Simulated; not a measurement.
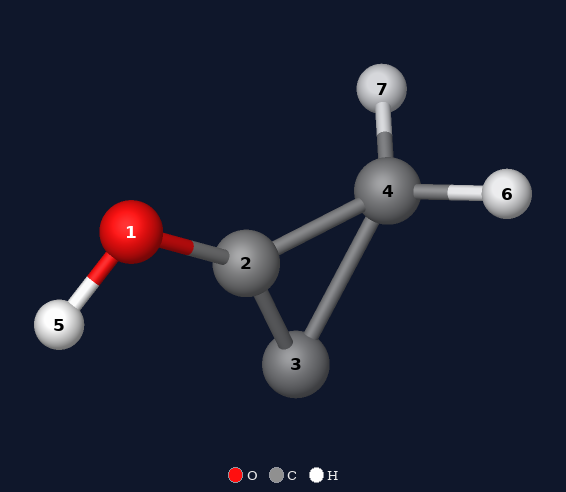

Charge −1, singlet. The geometry was computed by an optimisation with PBE-D4/def2-SVPD. No frequency run is at hand to confirm it as a minimum.

What are the angles C2–O1–H5, O1–C2–C3, O1–C2–C4, C3–C2–C4, C2–C3–C4, C2–C4–C3, C2–C4–H6, C3–C4–H6, H6–C4–H7?

```json
{"angle": "C2–O1–H5", "degrees": "104.1"}
{"angle": "O1–C2–C3", "degrees": "146.1"}
{"angle": "O1–C2–C4", "degrees": "139.3"}
{"angle": "C3–C2–C4", "degrees": "74.7"}
{"angle": "C2–C3–C4", "degrees": "55.8"}
{"angle": "C2–C4–C3", "degrees": "49.5"}
{"angle": "C2–C4–H6", "degrees": "122.4"}
{"angle": "C3–C4–H6", "degrees": "119.2"}
{"angle": "H6–C4–H7", "degrees": "111.0"}
```

Timing: the run behind this (7 atoms in its input) took 11 s of wall time on 2 threads of Arm Neoverse V2. The host was shared, so the time is rough. The program was a development build.
